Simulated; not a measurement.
# Single-point calculation, with input and output: PdTe2

PdTe2 (slab, 3 atoms in the cell), computed with DFT PBE+D3(BJ), scalar-relativistic, plane waves, PAW, no spin polarisation.

It belongs to a series of runs on one base structure; here: clean surface. Figures and captions count atoms from 1; the log counts them from 0 in places.

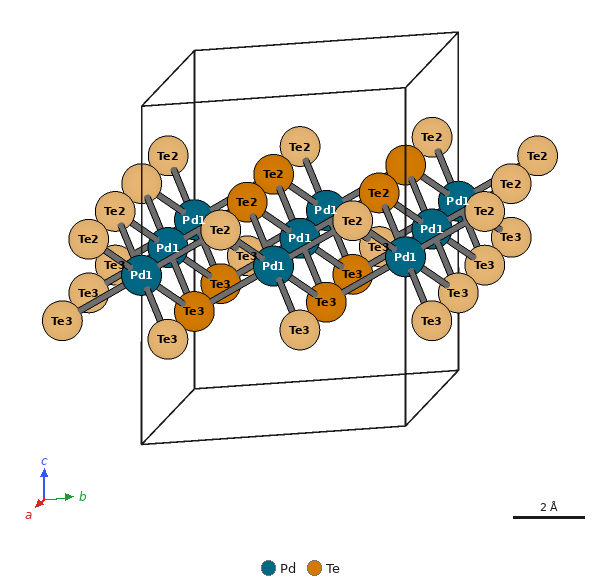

**Figure 1.** The structure (ball-and-stick view of the 2 × 2 repeat of the cell, with the vacuum cut short, seen slightly off an axis; neighbours outside the cell are drawn fainter; atoms are numbered from 1 in the order of the input). Near neighbours in the crystal (not all of them lie inside the picture): Pd has 6 Te at 2.69 Å; Te has 3 Pd at 2.69 Å.

Input file:
```yaml
crystal:
  lattice:
    - [3.9654787423, 0.0, 0.0]
    - [-1.9827393712, 3.434205329, 0.0]
    - [0.0, 0.0, 19.8105278718]
  atoms:
    - { symbol: Pd, position: [0.0, 0.0, 0.4999999593] }
    - { symbol: Te, position: [0.3333333333, 0.6666666667, 0.570935209] }
    - { symbol: Te, position: [0.6666666667, 0.3333333333, 0.429064791] }
basis:
  ecutwfc: 420.0
  fft_grid_basis: typed
kpoints:
  mp_grid: { grid: [24, 24, 1] }
hamiltonian:
  xc: pbe
  dispersion: d3bj
  pseudopotentials: { kind: paw }
scf:
  occupations: { method: gaussian, width: 0.05 }
output:
  forces: true
  eigenvalues: true
  band_densities:
    - { e_range: [-2.05, -1.25] }
    - { e_range: [-1.25, -0.65] }
    - { e_range: [-0.65, -0.3] }
    - { e_range: [-0.3, 0.0] }
    - { e_range: [0.0, 0.35] }
    - { e_range: [0.35, 0.7] }
    - { e_range: [0.7, 1.3] }
    - { e_range: [1.3, 1.9] }
  band_residual_tolerance: 1.0e-05
  write_potential: true
  elf: true
  write_density: true
  volumetric_format: npy
efield:
  axis: 3
  dipole_correction: true
  ramp_width: 0.04
checkpoint:
  read: start.run
  write: ck
  compress: false
  write_wavefunctions: false
  write_every: 100000
```

Launch command:
```bash
dft run input.yaml --threads 1 --pin off --max-ram 2211MiB --backend cpu --events-out ev --progress --plain --runs-dir out
```

The program's output:
```
Engine: dft, aarch64-unknown-linux-gnu
Pseudopotentials: kind: paw
Pseudopotential: Pd, paw, valence charge 18, recommended cutoff 420 eV (normal), Pd.paw
Pseudopotential: Te, paw, valence charge 16, recommended cutoff 420 eV (normal), Te.paw
Functional definition: PBE
  parameter kappa = 0.804
  parameter beta = 0.06672455060314922
  exchange = pbe_x(kappa = kappa, mu = beta*pi^2/3)
  correlation = pbe_c(beta = beta)
Crystal: 3 atoms, lattice volume = 269.785 Å³
Basis set: ecut = 420 eV, 5335 PW (Γ), exchange–correlation on 54×54×270 points (8 copies of the dense FFT grid, shifted against one another)
Bands: 30, of which v1, the nominal top of the filled ones, is band 25 counted from 1 (24 counted from 0)
Symmetry: 6 space group operations
k-points: 61 of 576 (time reversal used)
Non-local potential: Pd, projectors of the file, l = 0: 2, l = 1: 2, l = 2: 2, l = 3: 1
Non-local potential: Te, projectors of the file, l = 0: 2, l = 1: 2, l = 2: 2, l = 3: 2
PAW form: soft (Blöchl's): semilocal exchange-correlation on the pseudo side does not see the compensation charge
PAW one-centre angular grid: Pd, 590 points (default); XC on 64 Gauss nodes
PAW one-centre angular grid: Te, 590 points (default); XC on 64 Gauss nodes
Initial density: read from a saved state, or passed on in memory by an earlier SCF of this step, an earlier step, the calling program or the single point that the run made first
Initial wavefunctions: pseudopotential atomic-orbital guess
Functional: x = pbe(κ = 0.804, μ = 0.2195149727645171), c = pbe(β = 0.06672455060314922)
iter 1 solved again at ethr=3.40e-6 eV; its pass at ethr=3.10e-3 eV (dr2=1.70e-3 eV) is discarded
SCF iter   1: F=—  HF=-20934.472321 eV  |F-HF|=—  |Δ(HF+E_count)|=         —  Δρ=1.03e-4  dr2=4.16e-5  ethr=3.40e-6  p=0.000 e·Å  D=7.05e-7 V/Å  ΔV_dip=-0.00 eV  dr2_dipole=1.32e-10  V_vac-E_F(+/−)=4.41/4.41 eV  ⟨swp⟩=3.0  Hψ=13909  notcnv=0
efield: sawtooth ramp at fractional position 0.9800 (handed on by an earlier solve), width 0.0400; the density the first Hamiltonian is built on has a dipole p = 0.000 e·Å; the dipole correction subtracts the counter field D = 7.05e-7 V/Å, which shifts the + side's vacuum level by -0.00 eV against the − side's; the planar-averaged density in the ramp window peaks in size at 5.9e-7 e/Å³
preconditioner: auto → Resta (q_TF=auto, 2.060 Å⁻¹)  ε∞=2.7  [insulator: Δε(μ)=0.143 eV  Ē_g=8.166 eV  σ=0.050 eV  W_gap=0.95  n_scr=42 (ndim 8)  ℏωp=10.6 eV  f_vac=0.672  D(μ)=0.05/eV (n_scr^D=0)  ε∞_Penn≈2.7  vacuum switching on, ρ_ref=4.8e-3 e/Å³]
SCF iter   2: F=—  HF=-20934.472331 eV  |F-HF|=—  |Δ(HF+E_count)|=   1.01e-5  Δρ=4.65e-5  dr2=1.07e-5  ethr=8.31e-8  p=-0.000 e·Å  D=-1.82e-6 V/Å  ΔV_dip=0.00 eV  dr2_dipole=6.52e-10  V_vac-E_F(+/−)=4.41/4.41 eV  ⟨swp⟩=2.0  Hψ=2906  notcnv=0
SCF iter   3: F=—  HF=-20934.472329 eV  |F-HF|=—  |Δ(HF+E_count)|=   2.03e-6  Δρ=5.02e-5  dr2=1.09e-5  ethr=2.14e-8  p=0.000 e·Å  D=1.24e-5 V/Å  ΔV_dip=-0.00 eV  dr2_dipole=3.22e-8  V_vac-E_F(+/−)=4.42/4.42 eV  ⟨swp⟩=2.0  Hψ=2501  notcnv=0
SCF iter   4: F=—  HF=-20934.472328 eV  |F-HF|=—  |Δ(HF+E_count)|=   1.57e-6  Δρ=8.63e-6  dr2=3.96e-7  ethr=2.14e-8  p=-0.000 e·Å  D=-7.66e-6 V/Å  ΔV_dip=0.00 eV  dr2_dipole=1.19e-8  V_vac-E_F(+/−)=4.42/4.42 eV  ⟨swp⟩=2.0  Hψ=2259  notcnv=0
SCF iter   5: F=—  HF=-20934.472328 eV  |F-HF|=—  |Δ(HF+E_count)|=   7.57e-8  Δρ=4.42e-6  dr2=4.29e-7  ethr=2.00e-10  p=0.000 e·Å  D=2.26e-5 V/Å  ΔV_dip=-0.00 eV  dr2_dipole=1.07e-7  V_vac-E_F(+/−)=4.42/4.42 eV  ⟨swp⟩=19.7  Hψ=15503  notcnv=0
SCF iter   6: F=-20934.472328 eV  HF=-20934.472328 eV  |F-HF|=8.56e-8  |Δ(HF+E_count)|=   7.16e-9  Δρ=2.54e-6  dr2=9.73e-8  ethr=2.00e-10  p=-0.000 e·Å  D=-1.03e-5 V/Å  ΔV_dip=0.00 eV  dr2_dipole=2.20e-8  V_vac-E_F(+/−)=4.42/4.42 eV  ⟨swp⟩=13.9  Hψ=13918  notcnv=0
SCF 1 converged in 6 iterations: F = -20934.472328 eV  dr2 = 9.73e-8
  greatest PAW one-centre occupation: 0.999 electrons in one spin orbital (limit 2), on the Pd atom at site 0 (counted from 0), in its partial waves of l = 0
NSCF: frozen V_eff on 61 k-points
efield: sawtooth ramp at fractional position 0.9800 (kept from the solve that this one continues, or follows in the run), width 0.0400; the density the first Hamiltonian is built on has a dipole p = -0.000 e·Å; the dipole correction subtracts the counter field D = -1.03e-5 V/Å, which shifts the + side's vacuum level by +0.00 eV against the − side's; the planar-averaged density in the ramp window peaks in size at 5.8e-7 e/Å³
WARN: The input density's exchange-correlation potential varies sharply where the density is thin. Do not read a vacuum level from v_tot or v_xc, or from such a field of the output density. On a cell that repeats whose density bears no net charge and no dipole along the vacuum's axis use v_es (v_loc + v_h of the components); under efield.dipole_correction with no amplitude use v_es + v_field, which holds any external_charges[].barrier, or the levels of the report's work_function block, which leave it out; under a non-zero efield.amplitude the vacuum is tilted and has no level; on a cell that repeats and bears such a dipole with no correction it is tilted too, and efield.dipole_correction with no amplitude gives each side of its ramp a level where efield: is served; in a cell that repeats whose density bears a net charge (total_charge, or a fill off its count) it is curved and has none; of a slab under crystal.periodic whose density bears no net charge use v_es, which has a level on each side, short of where the two are joined; of another it falls or rises all the way out and has none; of a slab beside external_charges read slab_vacuum_level instead, which it has where they leave it neutral. The grid or the basis barely resolves most such structure, and the values can differ between equally converged runs; as a rule a tighter scf.convergence.dr2_threshold does not remove it. Where the density itself ripples (under the LDA too) a higher basis.ecutwfc lessens it. The files hold the spikes' plane waves up to the density's cutoff. Files: v_tot and the like, and their columns of v_z.tsv (output.write_potential); v_xc and the like, and their columns of v_comp_z.tsv (output.write_potential_components); where files of the output density stand in their place, no point of their own thin density is over the threshold below, and this is of outcome.potential() and, of a run that writes arrays (npy), the arrays of these names. Measured: with its Gaussian average of σ = 0.25 Å subtracted twice, the exchange-correlation potential is over 0.1 eV at 2 of the grid points where the equally averaged density (valence and model cores) is under 1e-3 e/Å³, and 0.106 eV at the most among them, at an averaged density of 3.3e-8 e/Å³. See output.write_potential in the manual, Limitations
SCF converged after 6 iterations
Free energy (F): -20934.472328 eV
Harris-Foulkes:  -20934.472328 eV  (|F-HF|=8.56e-8)
Internal energy: -20934.472266 eV  (E = F + TS)
E sigma→0 (E₀):  -20934.472297 eV
Entropy (-TS):   -0.000062 eV (-0.021 meV/atom)
Fermi energy:    0.284742 eV
Dipole field:    D = 0.000162 V/Å  (p = 0.000241 e·Å, saw-weighted, corrected)
Work function:   Φ+ = 4.4190 eV   Φ− = 4.4222 eV
Levels:          The Fermi level and band energies are counted from a zero that moves with the ramp; work functions are not
--- Per-component energies (eV) ---
  E_band       = -1315.526641
  E_kinetic    = 874.269553
  E_local      = -38532.974560  (includes V_loc(G=0)·N_el)
  E_nonlocal   = -404.591842
  E_hartree    = 19128.309397
  E_xc         = -417.172473
  E_vxc        = -419.763772  (∫ρ·V_xc dr)
  E_paw        = -13074.693134  (= ΣΔE_a)
  E_vpaw       = -1089.093963  (= ΣTr[D̂ρ^β])
  E_aug_tail   = -0.000184  (compensation charges beyond the density's cutoff)
  E_efield     = 0.000000  (sawtooth field / dipole correction)
  E_vefield    = 0.000000  (∫n·V_field dr)
  E_ewald      = 11493.375905
  E_disp       = -0.994927  (pairwise vdW)
  E_smearing   = -0.000062  (= −TS)
  E_closure    = 0.000000  (closes the sum)
  Σ components = -20934.472328   (vs F -20934.472328, Δ=0.00e0)
--- Forces (eV/Å), atoms counted from 1 ---
  atom   1  Pd    -0.00000000     0.00000000     0.00005658
  atom   2  Te    -0.00000000     0.00000000    -0.00182051
  atom   3  Te     0.00000000     0.00000000     0.00178604
  max |Σ_I F_I| component: 2.21e-5 eV/Å
--- Band table (eV; the first three rows and the last of 61) ---
  k-point 0: bands = ["-85.2560", "-50.9852", "-50.9852", "-50.9475", "-36.8853", "-36.8853", "-36.8843", "-36.8843", "-36.8755", "-36.8755", "-36.8662", "-36.8661", "-36.8661", "-36.8659", "-12.5450", "-10.8815", "-4.9148", "-4.8180", "-4.8180", "-3.4080", "-3.4080", "-1.9585", "-0.6661", "0.2193", "0.2193", "1.8997", "1.8997", "3.9495", "4.2061", "4.7329"]
  k-point 1: bands = ["-85.2560", "-50.9852", "-50.9852", "-50.9475", "-36.8853", "-36.8852", "-36.8843", "-36.8842", "-36.8755", "-36.8755", "-36.8666", "-36.8661", "-36.8659", "-36.8657", "-12.5277", "-10.8781", "-4.8990", "-4.8255", "-4.8102", "-3.4190", "-3.4142", "-1.9743", "-0.6380", "0.1222", "0.1946", "1.7687", "1.8786", "3.9882", "4.2586", "4.8321"]
  k-point 2: bands = ["-85.2560", "-50.9854", "-50.9852", "-50.9475", "-36.8852", "-36.8851", "-36.8844", "-36.8841", "-36.8755", "-36.8754", "-36.8671", "-36.8661", "-36.8657", "-36.8653", "-12.4761", "-10.8680", "-4.8571", "-4.8408", "-4.7874", "-3.4537", "-3.4314", "-2.0237", "-0.5616", "-0.1298", "0.1188", "1.4426", "1.8248", "4.0909", "4.3603", "5.0805"]
  k-point 60: bands = ["-85.2559", "-50.9877", "-50.9877", "-50.9472", "-36.8842", "-36.8829", "-36.8827", "-36.8808", "-36.8764", "-36.8725", "-36.8723", "-36.8662", "-36.8622", "-36.8620", "-10.8362", "-10.8361", "-4.8033", "-4.8032", "-4.6991", "-3.7045", "-3.7044", "-3.1781", "-2.4332", "-1.9033", "-1.9033", "0.6749", "0.6749", "5.0545", "6.5359", "6.5359"]
--- Band densities, each state counted as filled ---
  window                                       electrons  max residual (eV)  cut levels
  e_range: [-2.05, -1.25]                       1.927083             3.5e-9           0
  e_range: [-1.25, -0.65]                       1.086806             3.4e-9           0
  e_range: [-0.65, -0.3]                        0.520833             3.4e-9           0
  e_range: [-0.3, 0]                            0.152778             3.5e-9           0
  e_range: [0, 0.35]                            0.750000             3.4e-6           0
  e_range: [0.35, 0.7]                          0.909722             3.3e-6           0
  e_range: [0.7, 1.3]                           1.968750             3.5e-6           0
  e_range: [1.3, 1.9]                           0.371528             1.7e-6           0
```

File band_densities.tsv:
```
# window	n_electrons	max_residual_ev	n_cut_levels
# fermi_ev = 0.284742
# range_zeros_ev = 0.284742
# range_zeros_ev: from where a range's energies are measured, in spin up and in spin down where the run solves two channels
e_range_-2.05_-1.25	1.927083	3.498e-9	0
e_range_-1.25_-0.65	1.086806	3.399e-9	0
e_range_-0.65_-0.3	0.520833	3.416e-9	0
e_range_-0.3_0	0.152778	3.513e-9	0
e_range_0_0.35	0.750000	3.372e-6	0
e_range_0.35_0.7	0.909722	3.343e-6	0
e_range_0.7_1.3	1.968750	3.487e-6	0
e_range_1.3_1.9	0.371528	1.749e-6	0
```

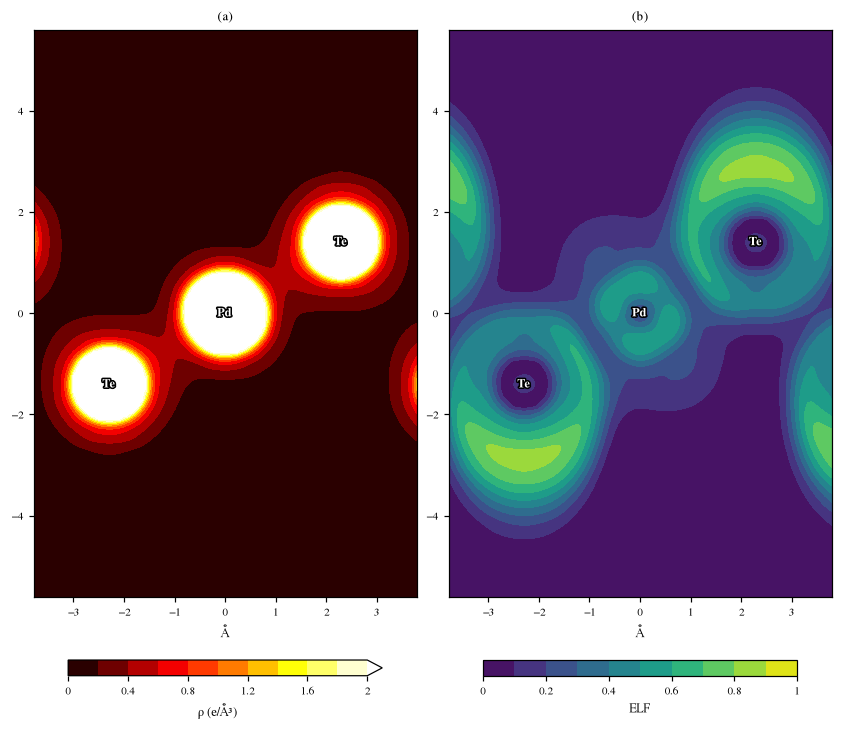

**Figure 2.** (a) valence charge density (pseudo); (b) electron localisation function on the (110) plane of the calculation cell, a cut from vacuum to vacuum. Te–Pd (2.69 Å): ρ is about 0.44 e/Å³ halfway; the ELF is about 0.50 at the midpoint. The density dies away to nearly zero in the vacuum. The strong features right at Pd lie inside the PAW spheres (semicore, d or f shells) and say nothing about bonding. The fields are those of the smooth PAW valence density.

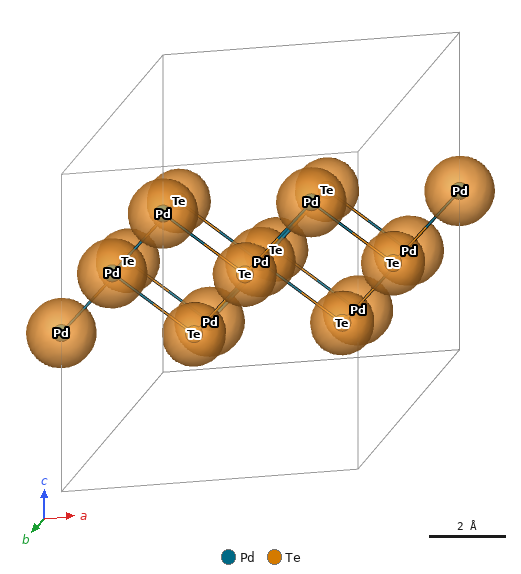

**Figure 3.** Isosurface of the valence pseudo-density at 1 e/Å³ (orange), seen at an oblique angle. Sticks mark near contacts. At this value the density breaks into separate islands; it holds about 70 % of the electrons treated as valence (semicore included). It is pinched off along the Te–Pd (2.69 Å) contacts. On the grid the lowest density along these lines, outside the cores, is 0.44 e/Å³ (Te–Pd, 2.69 Å).

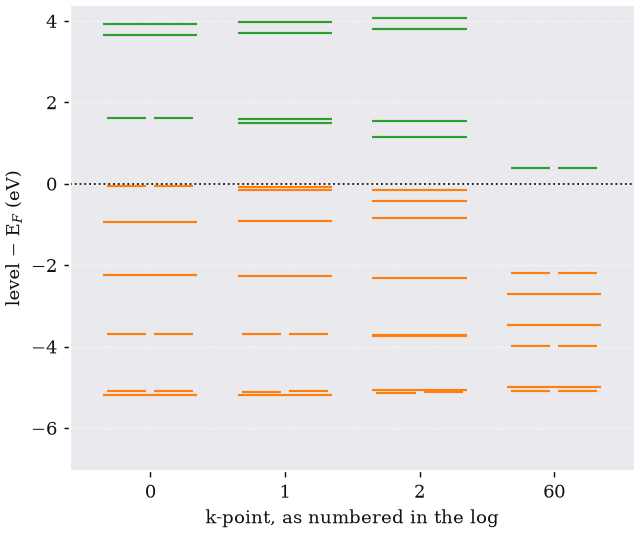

**Figure 4.** Kohn–Sham levels near the Fermi level (dotted) at the few k-points that the log prints; levels within 0.02 eV of each other stand side by side. Among these points the highest filled and lowest empty levels are 0.46 eV apart; the gap on the full mesh, 0.14 eV, has an edge at a point that isn't printed.

Key numbers:

```csv
quantity,value
outcome,converged
electrons treated,50
free energy,−20934.4723 eV
"work function, top face",4.42 eV
"work function, bottom face",4.42 eV
Fermi energy,0.285 eV
gap on the k-point mesh,0.14 eV
work function (upper face),4.42 eV
largest force (length of the vector),0.002 eV/Å
hardware,"1 thread of Arm Neoverse V1, 112 GiB of memory available, shared host"
wall time,2 min
peak memory,0.73 GiB
```

Notes on the run: the exchange-correlation potential is rough where the density is thin.
